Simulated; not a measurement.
# What Na3Y (built on the sites of a database entry of Li3Bi) distorts into

Wanted: the energy along a soft mode of Na3Y (built on the sites of a database entry of Li3Bi) and the structure at the end.

Calculated with an electronic-structure code; DFT PBEsol, scalar-relativistic, plane waves, PAW.

The structure was built from a prototype and need not be the compound's stable phase.

## (1) The starting structure

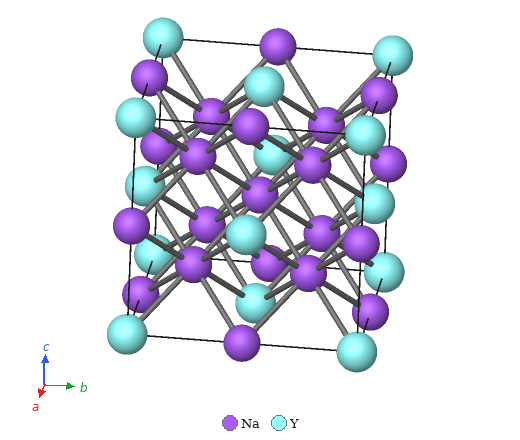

The starting structure, seen slightly off an axis (sodium purple, yttrium teal). This picture shows the conventional cell, with its axes. Some periodic images of atoms are drawn too.

## (2) Response at finite wavevector

The cell comes from relaxations at this level that are not shown. Stability and thermal properties need the whole zone. Linear response on a 2×2×2 q mesh gives force constants as far as a supercell of that size would.

input.yaml reads:

```yaml
crystal:
  lattice:
    - [0.0, 4.0589774831, 4.0589774831]
    - [4.0589774831, 0.0, 4.0589774831]
    - [4.0589774831, 4.0589774831, 0.0]
  atoms:
    - { symbol: Na, position: [0.75, 0.75, 0.75] }
    - { symbol: Na, position: [0.5, 0.5, 0.5] }
    - { symbol: Na, position: [0.25, 0.25, 0.25] }
    - { symbol: "Y", position: [0.0, 0.0, 0.0] }
kpoints:
  mp_grid: { grid: [8, 8, 8] }
hamiltonian:
  xc: pbesol
scf:
  occupations: { method: methfessel_paxton, width: 0.15 }
output:
  eigenvalues: true
phonons:
  method: dfpt
  qmesh: [2, 2, 2]
  temperatures: { t_max: 1000, t_step: 50 }
  qpath:
    path:
      - [[0.0, 0.0, 0.0], [0.5, 0.0, 0.5], [0.625, 0.25, 0.625]]
      - [[0.375, 0.375, 0.75], [0.0, 0.0, 0.0], [0.5, 0.5, 0.5], [0.5, 0.25, 0.75], [0.5, 0.0, 0.5]]
    npoints: 10
```

On the command line:

```
dft run input.yaml --threads 4 --pin off --max-ram 7168MiB --backend cpu --events-out ev --progress --plain --runs-dir out
```

Numbers of over 12 decimals in the logs are rounded to 6 here.

Output:

```text
Warning: phonons: the dynamical matrix that this run interpolates holds no multipole term above the dipole-dipole one, and a site of this crystal is no centre of inversion, so its interpolated transverse optical and acoustic branches and sound speeds can stay off near Gamma, and the density of states and the thermodynamics with them. What a run solves at a wave vector of phonons.qpoints, Gamma apart, where the deck admits one, is free of this, and under fd what a larger phonons.supercell samples
Engine: dft, aarch64-unknown-linux-gnu
Pseudopotentials: kind: paw
Pseudopotential: Na, paw, valence charge 9, recommended cutoff 420 eV (normal), Na.paw
Pseudopotential: Y, paw, valence charge 11, recommended cutoff 420 eV (normal), Y.paw
Functional definition: PBEsol
  exchange = pbesol_x
  correlation = pbesol_c
Crystal: 4 atoms, lattice volume = 133.746 Å³
Basis set: ecut = 420 eV, 2685 PW (Γ), exchange–correlation on 80×80×80 points (8 copies of the dense FFT grid, shifted against one another)
Bands: 23, of which v1, the nominal top of the filled ones, is band 19 counted from 1 (18 counted from 0)
Symmetry: 48 space group operations
k-points: 29 of 512
Non-local potential: Na, projectors of the file, l = 0: 3, l = 1: 2, l = 2: 1
Non-local potential: Y, projectors of the file, l = 0: 3, l = 1: 2, l = 2: 2, l = 3: 1
PAW form: soft (Blöchl's): semilocal exchange-correlation on the pseudo side does not see the compensation charge
PAW frozen core: Na, regenerated for the run's functional, and the local potential with it (the file was generated under x = pbe(κ = 0.804, μ = 0.219515), c = pbe(β = 0.066725))
PAW frozen core: Y, regenerated for the run's functional, and the local potential with it (the file was generated under x = pbe(κ = 0.804, μ = 0.219515), c = pbe(β = 0.066725))
PAW one-centre angular grid: Na, 110 points (default); XC on 64 Gauss nodes
PAW one-centre angular grid: Y, 590 points (default); XC on 64 Gauss nodes
Initial density: superposition of atomic densities (neutral atoms: chi_scale 0, normalization atom), corrected by the library's trained network
Initial wavefunctions: pseudopotential atomic-orbital guess
Functional: x = pbesol(κ = 0.804, μ = 0.123457), c = pbesol(β = 0.046)
SCF iter   1: F=—  HF=-8221.056477 eV  |F-HF|=—  |Δ(HF+E_count)|=         —  Δρ=2.30e-3  dr2=4.94e-3  ethr=1.77e-3  ⟨swp⟩=4.7  Hψ=2352  notcnv=0
preconditioner: auto → Kerker (q_TF=auto, 2.212 Å⁻¹)  [metal: Δε(μ)=0.050 eV  Ē_g=1.944 eV  σ=0.150 eV  W_gap=0.27  n_scr=26 (ndim 8)  ℏωp=7.9 eV  f_vac=0.000  D(μ)=3.78/eV (n_scr^D=26)]
SCF iter   2: F=—  HF=-8221.055073 eV  |F-HF|=—  |Δ(HF+E_count)|=   1.40e-3  S|Δr|=    0.00e0  Δρ=8.42e-4  dr2=1.58e-3  ethr=1.30e-5  ⟨swp⟩=2.0  Hψ=1441  notcnv=0
SCF iter   3: F=—  HF=-8221.054998 eV  |F-HF|=—  |Δ(HF+E_count)|=   7.47e-5  S|Δr|=    0.00e0  Δρ=3.84e-4  dr2=5.60e-4  ethr=4.15e-6  ⟨swp⟩=2.4  Hψ=934  notcnv=0
SCF iter   4: F=—  HF=-8221.054878 eV  |F-HF|=—  |Δ(HF+E_count)|=   1.20e-4  S|Δr|=    0.00e0  Δρ=1.13e-4  dr2=3.98e-5  ethr=1.47e-6  ⟨swp⟩=2.0  Hψ=745  notcnv=0
SCF iter   5: F=—  HF=-8221.054862 eV  |F-HF|=—  |Δ(HF+E_count)|=   1.64e-5  S|Δr|=    0.00e0  Δρ=3.55e-5  dr2=2.41e-6  ethr=1.05e-7  ⟨swp⟩=2.0  Hψ=750  notcnv=0
SCF iter   6: F=—  HF=-8221.054860 eV  |F-HF|=—  |Δ(HF+E_count)|=   1.71e-6  S|Δr|=    0.00e0  Δρ=9.42e-6  dr2=1.25e-7  ethr=6.35e-9  ⟨swp⟩=2.0  Hψ=750  notcnv=0
SCF iter   7: F=—  HF=-8221.054860 eV  |F-HF|=—  |Δ(HF+E_count)|=   3.59e-8  S|Δr|=    0.00e0  Δρ=3.31e-6  dr2=6.54e-9  ethr=3.28e-10  ⟨swp⟩=2.0  Hψ=1232  notcnv=0
SCF iter   8: F=—  HF=-8221.054860 eV  |F-HF|=—  |Δ(HF+E_count)|=   3.13e-9  S|Δr|=    0.00e0  Δρ=7.50e-7  dr2=5.52e-10  ethr=1.72e-11  ⟨swp⟩=2.0  Hψ=1151  notcnv=0
SCF iter   9: F=—  HF=-8221.054860 eV  |F-HF|=—  |Δ(HF+E_count)|=  5.00e-10  S|Δr|=    0.00e0  Δρ=1.77e-7  dr2=6.61e-11  ethr=1.45e-12  ⟨swp⟩=2.0  Hψ=1215  notcnv=0
SCF iter  10: F=-8221.054860 eV  HF=-8221.054860 eV  |F-HF|=1.82e-12  |Δ(HF+E_count)|=  2.00e-11  S|Δr|=    0.00e0  Δρ=5.16e-8  dr2=6.49e-12  ethr=1.00e-12  ⟨swp⟩=5.3  Hψ=2582  notcnv=0
SCF 1 converged in 10 iterations: F = -8221.054860 eV  dr2 = 6.49e-12
  greatest PAW one-centre occupation: 0.999 electrons in one spin orbital (limit 2), on the Na atom at site 2 (counted from 0), in its partial waves of l = 0
Initial density: read from a saved state, or passed on in memory by an earlier SCF of this step, an earlier step, the calling program or the single point that the run made first
iter 1 solved again at ethr=1.87e-9 eV; its pass at ethr=3.10e-3 eV (dr2=7.10e-7 eV) is discarded
SCF iter   1: F=—  HF=-8221.054861 eV  |F-HF|=—  |Δ(HF+E_count)|=         —  Δρ=9.40e-8  dr2=9.69e-12  ethr=1.87e-9  ⟨swp⟩=4.7  Hψ=4837  notcnv=0
preconditioner: auto → Kerker (q_TF=auto, 2.212 Å⁻¹)  [metal: Δε(μ)=0.052 eV  Ē_g=1.953 eV  σ=0.150 eV  W_gap=0.28  n_scr=26 (ndim 8)  ℏωp=7.9 eV  f_vac=0.000  D(μ)=3.73/eV (n_scr^D=26)]
SCF iter   2: F=-8221.054860 eV  HF=-8221.054860 eV  |F-HF|=5.46e-12  |Δ(HF+E_count)|=   1.25e-6  S|Δr|=    0.00e0  Δρ=4.22e-8  dr2=6.11e-12  ethr=1.00e-12  ⟨swp⟩=4.2  Hψ=2057  notcnv=0
SCF 2 converged in 2 iterations: F = -8221.054860 eV  dr2 = 6.11e-12
phonons: the bands overlap, so this run is a metal and interpolates without the dipole-dipole term. If the crystal is really an insulator or semiconductor, its LO-TO splitting is missing
NSCF: frozen V_eff on 29 k-points
NSCF: frozen V_eff on 59 k-points
DFPT response loops at q = (0, 0, 0) (fractional): preconditioner auto → Kerker (q_TF=auto, 2.212 Å⁻¹) (partly filled bands, converged f_vac=0.000); β = 1.00, the filter's whole step (`scf.mixing.beta` (0.50) is not read by the response loops under this deck's `scf.mixing.preconditioner`; to damp them name `kerker` or `kerker_dos`, under which they read `scf.mixing.beta`, and type it under 1.00, their step now; both keys bind the ground state too); Broyden in place of MSR1
NSCF: frozen V_eff on 300 k-points
DFPT response loops at q = (0, 0, -0.5) (fractional): mixed as the last ones told, above
NSCF: frozen V_eff on 190 k-points
DFPT response loops at q = (0, -0.5, -0.5) (fractional): mixed as the last ones told, above
SCF converged after 10 iterations
Stability not checked: this state was not tested for a lower state beside it, because cold or Methfessel-Paxton smearing, or corrected tetrahedra, fill the levels in a way that the test cannot read (fill_not_monotonic; see scf.lower_state_search)
Free energy (F): -8221.054860 eV
Harris-Foulkes:  -8221.054860 eV  (|F-HF|=1.82e-12)
Internal energy: -8221.058310 eV  (E = F + TS)
E sigma→0 (E₀):  -8221.055723 eV
Entropy (-TS):   0.003450 eV (0.862 meV/atom)
Fermi energy:    3.813654 eV
--- Per-component energies (eV) ---
  E_band       = -840.098120
  E_kinetic    = 662.766411
  E_local      = -4865.266533  (includes V_loc(G=0)·N_el)
  E_nonlocal   = 399.955507
  E_hartree    = 1737.826997
  E_xc         = -282.869831
  E_vxc        = -341.793180  (∫ρ·V_xc dr)
  E_paw        = -3533.617608  (= ΣΔE_a)
  E_vpaw       = -171.414165  (= ΣTr[D̂ρ^β])
  E_aug_tail   = -0.000070  (compensation charges beyond the density's cutoff)
  E_ewald      = -2340.166038
  E_core_change = 0.312854  (= ΣΔE_core)
  E_smearing   = 0.003450  (= −TS)
  E_closure    = 0.000000  (closes the sum)
  Σ components = -8221.054860   (vs F -8221.054860, Δ=0.00e0)
--- Band table (eV; the first three rows and the last of 29) ---
  k-point 0: bands = [... 15 lower, -20.1878, -0.0205, 3.9965, 3.9965, 3.9965, 4.5429, 4.5429, 6.6725]
  k-point 1: bands = [... 15 lower, -20.1879, 0.0981, 3.8569, 4.0310, 4.0310, 4.5035, 4.5035, 6.0802]
  k-point 2: bands = [... 15 lower, -20.1879, 0.4464, 3.4196, 4.0479, 4.0479, 4.5296, 4.5296, 5.2272]
  k-point 28: bands = [... 15 lower, -20.1856, 2.5665, 2.7546, 2.8947, 2.8947, 4.7054, 4.8990, 4.8990]
--- Phonons (Γ-DFPT): 3 representative perturbations + reference (Σ response iterations 9) ---
  ASR residual: 4.770e-5 → 0.000e0 eV/Å²; symmetrization residual: 1.410e-6 eV/Å²
  ASR residual per site (eV/Å²): 4.77e-5 2.02e-5 4.77e-5 2.23e-5
  Γ frequencies (cm⁻¹): 0.00 0.00 0.00 113.34 113.34 113.34 132.20 132.20 132.20 154.30 154.30 154.30
--- Phonons (arbitrary-q DFPT): 3 irreducible q on the 2×2×2 mesh ---
  q = [0.0000, 0.0000, 0.0000] (star 1, of the zone-centre solve; hermiticity 1.21e-6, symmetrization 1.78e-12): 0.00 0.00 0.00 113.34 113.34 113.34 132.20 132.20 132.20 154.30 154.30 154.30
  q = [0.0000, 0.0000, -0.5000] (star 4, 3 solved perturbations on 150 of 512 k-point pairs; hermiticity 2.35e-6, symmetrization 1.02e-6): 37.50 37.50 40.79 88.88 88.88 101.25 137.34 138.52 145.48 145.48 146.31 146.31
  q = [0.0000, -0.5000, -0.5000] (star 3, 6 solved perturbations in 462 linear systems a pass and spin channel, the states on 95 of 512 k-point pairs; hermiticity 1.29e-6, symmetrization 1.05e-8): -14.72 -14.72 57.59 100.04 100.04 111.73 126.31 126.31 128.80 130.36 158.21 158.21
  sum rule: each row above includes the acoustic sum rule's correction from the zone centre's row sums; it moved no ω² by more than (0.75 cm⁻¹)²
  mesh force constants: q→R imaginary residual 4.35e-17; ASR residual 4.770e-5 → 0.000e0 eV/Å²; symmetrization residual 1.332e-15 eV/Å²
  interpolated dispersion: 62 rows × 12 modes
  density of states and harmonic sums: on the 14×14×14 q-mesh, interpolated from the force constants of a 2×2×2 supercell (no non-analytic term)
  largest difference from the sums on the solved wave vectors: F 3.43e-1 eV, S 4.33e-4 and C_V 9.07e-5 eV/K
  zero-point energy: 0.076843 eV/cell   skipped modes (ω ≤ 0): 16, of them read as no rigid motion or as one in doubt: 13 (7.653e-2 modes/cell left out, lowest -14.72 cm⁻¹)   left out of the sums: 6.47e-3 of the cell's modes: C_V's classical limit lies that fraction below 3 k_B per atom; for a crystal, a wire or a layer, F and S can be off by more, and a phonons.interpolated_qmesh denser along its periods is the remedy for the sampling
```

It took 1.7 min on 4 threads of Arm Neoverse V1, shared host; peak memory 1.3 GiB; 6.6 min of CPU time.

This step gave:

```
volume per atom                                         : 33.44 Å³
gap on the k-mesh                                       : 0 eV
sum-rule residual before enforcement                    : 4.77e-5 eV/Å²
lowest frequency on the path                            : -14.72 cm⁻¹
point group                                             : m-3m
highest frequency on the path or at a solved wavevector : 158.2 cm⁻¹
highest optical mode at the zone centre (no LO-TO term) : 154.3 cm⁻¹
lowest optical zone-centre mode                         : 113.3 cm⁻¹
lowest mode on the q mesh (acoustic modes at Γ apart)   : -14.72 cm⁻¹
```

Frequencies (cm⁻¹) solved at each irreducible wavevector; negative means imaginary. Frequencies by wavevector, by row:

```tsv
q in reciprocal lattice units	star	mode 1	mode 2	mode 3	mode 4	mode 10	mode 11	mode 12
0 0 0	1	0	0	0	113.3	154.3	154.3	154.3
0 0 -0.5	4	37.5	37.5	40.8	88.9	145.5	146.3	146.3
0 -0.5 -0.5	3	-14.7	-14.7	57.6	100	130.4	158.2	158.2
```

Interpolated from a 2×2×2 q mesh. Phonon branches along the path, in cm⁻¹:

```tsv
point	branch 1	branch 2	branch 3	branch 4	branch 9	branch 10	branch 11	branch 12
Γ	0	0	0	113	132	154	154	154
X	-15	-15	58	100	129	130	158	158
U	-5	22	48	93	140	141	149	157
jump to K	-5	22	48	93	140	141	149	157
Γ	0	0	0	113	132	154	154	154
L	38	38	41	89	146	146	146	146
W	11	37	37	89	147	147	148	148
X	-15	-15	58	100	129	130	158	158
```

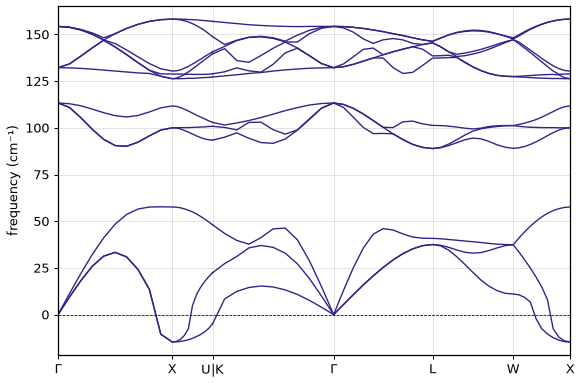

Phonon branches along the path.

Symmetry leaves 3 wavevectors to solve. The lowest mode among them, the acoustic zeros apart, lies at q = (0, -0.5, -0.5) and is imaginary, 14.7i cm⁻¹, so the energy falls along it.

## (3) The mode frozen in, largest atomic shift 0 Å

The mode followed lies at q = (0, -0.5, -0.5) with frequency 14.7i cm⁻¹ and is 2-fold degenerate, the softest among the wavevectors solved. At small amplitude the distorted cell has space group no. 11 by a symmetry search on the positions. The undistorted cell that holds it gives the zero of energy on the same k mesh.

System of this step: Na3Y (built on the sites of a database entry of Li3Bi). It takes space group Fm-3m (No. 225, cubic). Conventional cell: a = 8.118 Å, b = 8.118 Å, c = 8.118 Å, α = 90.00°, β = 90.00°, γ = 90.00°. Nearest to Na lie 4 Na at 3.52 Å and 4 Y at 3.52 Å. Nearest to Na lie 8 Na at 3.52 Å. Nearest to Y lie 8 Na at 3.52 Å. Farther neighbours are not listed.

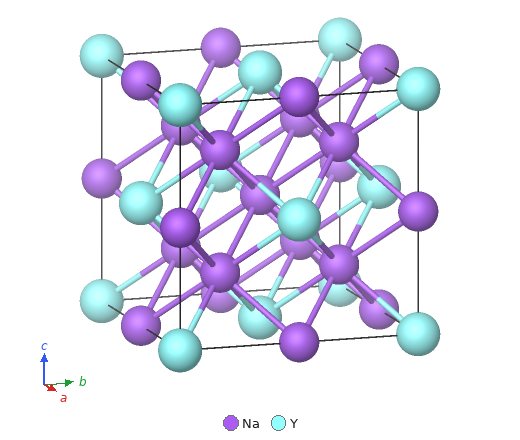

The cell of this step (sodium purple, yttrium teal). Some periodic images of atoms are drawn too.

input.yaml reads:

```yaml
crystal:
  lattice:
    - [0.0, -4.0589774831, -4.0589774831]
    - [0.0, 4.0589774831, -4.0589774831]
    - [8.1179549662, 0.0, 0.0]
  atoms:
    - { symbol: Na, position: [1.0, 0.5, 0.25] }
    - { symbol: Na, position: [0.5, 0.0, 0.75] }
    - { symbol: Na, position: [0.5, 0.5, 0.0] }
    - { symbol: Na, position: [0.0, 0.0, 0.5] }
    - { symbol: Na, position: [0.0, 0.5, 0.75] }
    - { symbol: Na, position: [0.5, 0.0, 0.25] }
    - { symbol: "Y", position: [0.5, 0.5, 0.5] }
    - { symbol: "Y", position: [0.0, 1.0, 0.0] }
kpoints:
  mp_grid: { grid: [6, 6, 4] }
hamiltonian:
  xc: pbesol
scf:
  occupations: { method: methfessel_paxton, width: 0.15 }
output:
  forces: true
  stress: true
  eigenvalues: true
```

Output:

```text
[...]
Crystal: 8 atoms, lattice volume = 267.491 Å³
Basis set: ecut = 420 eV, 5271 PW (Γ), exchange–correlation on 80×80×120 points (8 copies of the dense FFT grid, shifted against one another)
Bands: 46, of which v1, the nominal top of the filled ones, is band 38 counted from 1 (37 counted from 0)
Symmetry: 32 space group operations
[...]
k-points: 30 of 144
[...]
k-point 0: bands = [... 34 lower, 2.6182, 3.3354, 3.9737, 3.9991, 3.9991, 4.0028, 4.5470, 4.5482, ... 4 higher]
  k-point 1: bands = [... 34 lower, 3.2938, 3.4181, 3.8860, 4.0276, 4.0276, 4.3452, 4.3452, 4.3485, ... 4 higher]
  k-point 2: bands = [... 34 lower, 3.6355, 3.6355, 3.8979, 3.8979, 4.1328, 4.1328, 4.1328, 4.1328, ... 4 higher]
  k-point 29: bands = [... 34 lower, 2.7548, 2.7548, 2.8961, 2.8961, 2.8961, 2.8961, 4.7102, 4.7102, ... 4 higher]
[key lines of the parts left out:]
SCF converged after 7 iterations
Free energy (F): -16442.092675 eV
Fermi energy:    3.814651 eV
P = ⅓ Tr σ = 0.0158 GPa (0.158 kbar)
```

Elapsed: 4.5 s, on 4 threads; peak memory 0.74 GiB.

This step gave:

* pressure: 0.01581 GPa
* energy from the undistorted cell: 0 meV/atom

The run ends at a pressure of 0.02 GPa.

## (4) The mode frozen in, largest atomic shift 0.14 Å

The atoms are moved along the unstable eigenvector, the largest shift by 0.14 Å, with the cell fixed.

input.yaml, the sections that differ from step 3:

```yaml
crystal:
  lattice:
    - [0.0, -4.0589774831, -4.0589774831]
    - [0.0, 4.0589774831, -4.0589774831]
    - [8.1179549662, 0.0, 0.0]
  atoms:
    - { symbol: Na, position: [0.9861877646, 0.5141461879, 0.25] }
    - { symbol: Na, position: [0.5138122354, -0.0141461879, 0.75] }
    - { symbol: Na, position: [0.4923150694, 0.492129263, 0.0] }
    - { symbol: Na, position: [0.0076849306, 0.007870737, 0.5] }
    - { symbol: Na, position: [-0.0138122354, 0.5141461879, 0.75] }
    - { symbol: Na, position: [0.5138122354, -0.0141461879, 0.25] }
    - { symbol: "Y", position: [0.4829614862, 0.4825495287, 0.5] }
    - { symbol: "Y", position: [0.0170385138, 1.0174504713, 0.0] }
# kpoints, hamiltonian, scf, output: as in step 3
```

Output:

```text
[...]
Crystal: 8 atoms, lattice volume = 267.491 Å³
Basis set: ecut = 420 eV, 5271 PW (Γ), exchange–correlation on 80×80×120 points (8 copies of the dense FFT grid, shifted against one another)
Bands: 46, of which v1, the nominal top of the filled ones, is band 38 counted from 1 (37 counted from 0)
Symmetry: 4 space group operations
[...]
k-points: 60 of 144
[...]
k-point 0: bands = [... 34 lower, 2.6180, 3.3404, 3.9778, 3.9829, 4.0009, 4.0135, 4.4691, 4.5534, ... 4 higher]
  k-point 1: bands = [... 34 lower, 3.2951, 3.4195, 3.8631, 4.0231, 4.0452, 4.2752, 4.3618, 4.3823, ... 4 higher]
  k-point 2: bands = [... 34 lower, 3.6255, 3.6255, 3.8906, 3.8906, 4.1441, 4.1441, 4.1602, 4.1602, ... 4 higher]
  k-point 59: bands = [... 34 lower, 2.7445, 2.7445, 2.8992, 2.8992, 2.9151, 2.9151, 4.7002, 4.7002, ... 4 higher]
[key lines of the parts left out:]
SCF converged after 7 iterations
Free energy (F): -16442.093861 eV
Fermi energy:    3.814113 eV
P = ⅓ Tr σ = 0.0089 GPa (0.089 kbar)
```

It took 8.7 s on 4 threads; peak memory 0.9 GiB.

This step gave:

| Item | Value |
| --- | --- |
| pressure | 0.008853 GPa |
| energy from the undistorted cell | -0.116 meV/atom |

The energy, extrapolated to zero smearing, is -0.12 meV/atom against the undistorted cell.

The run ends at a pressure of 0.01 GPa, with forces up to 0.0065 eV/Å.

## (5) Energy along the mode, all amplitudes (two of the runs are shown above)

An imaginary frequency means negative curvature, so the energy should fall and then rise again as anharmonic terms take over.

This step gave:

```yaml
depth_at_the_lowest_point_sampled: 0.116 meV/atom
largest_atomic_shift_at_that_point: 0.14 Å
```

Table of energy from the parent by largest atomic shift:

```tsv
largest atomic shift (Å)	energy from the parent (meV/atom)
0.000	0
0.040	-0.017
0.080	-0.059
0.140	-0.116
0.220	0.071
0.320	1.58
0.450	8.52
```

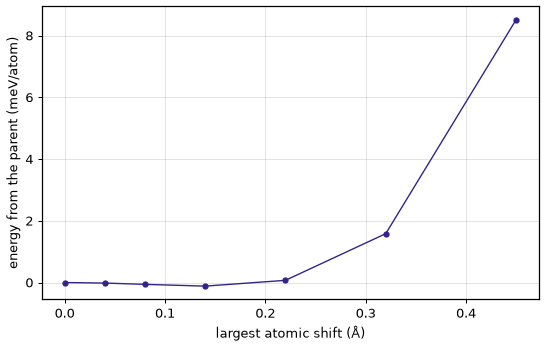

Energy from the parent against largest atomic shift.

Displacement at unit largest shift by atom:

```tsv
atom	x (Å)	y (Å)	z (Å)	size
Na1	0.00	0.81	-0.01	0.81
Na2	0.00	-0.81	0.01	0.81
Na3	0.00	-0.01	0.45	0.45
Na4	0.00	0.01	-0.45	0.45
Na5	0.00	0.81	-0.01	0.81
Na6	0.00	-0.81	0.01	0.81
Y7	0.00	-0.01	1.00	1.00
Y8	0.00	0.01	-1.00	1.00
```

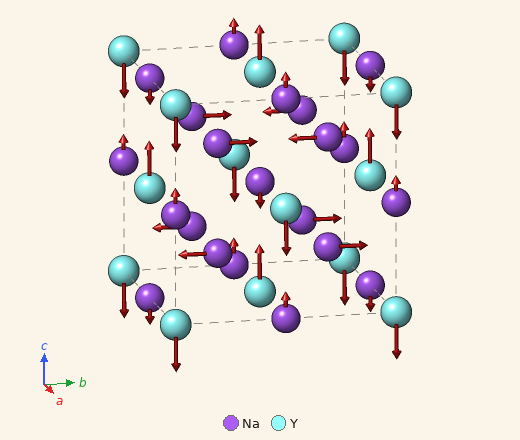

Displacement at unit largest shift as arrows, the longest 1.00 Å. Some periodic images of atoms are drawn too.

The lowest of the steps tried is at 0.14 Å, 0.116 meV/atom below the parent; the bottom of the well need not coincide with a step.

[end of part 1 of 3]

[Logs are printed without paths, hosts, clocks, repeated set-up lines and the standing remarks that a program may print on its own settings, such as how far it seeks lower states.]

[Hosts, paths, dates, database ids (printed as entryN), source tags and the programs' standing remarks are cut or masked in the printed files.]
